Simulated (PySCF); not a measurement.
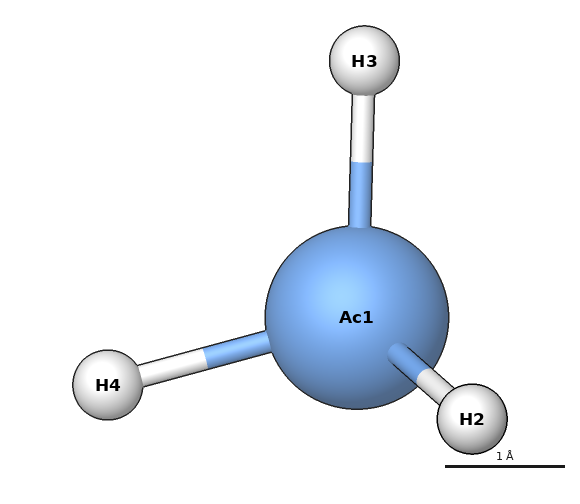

Orthographic view with a scale bar. Charge 0, singlet. The geometry was computed by an optimisation with PBE0/RSC97/def2-TZVP with core potentials.

Reconstruct the coordinates (Å) as seen: x to the right, y up, z towards the viewer, origin at the mean of the atomic positions.

```xyz
4
AcH3
Ac   0.27  -0.18  -0.53
H    1.24  -1.04   1.22
H    0.33   1.98  -0.27
H   -1.83  -0.75  -0.41
```

The search tried a few shapes and spins; others may lie lower.

Run time: the run behind this (4 atoms in its input) took 22 s of wall time on 4 threads (processor not recorded).
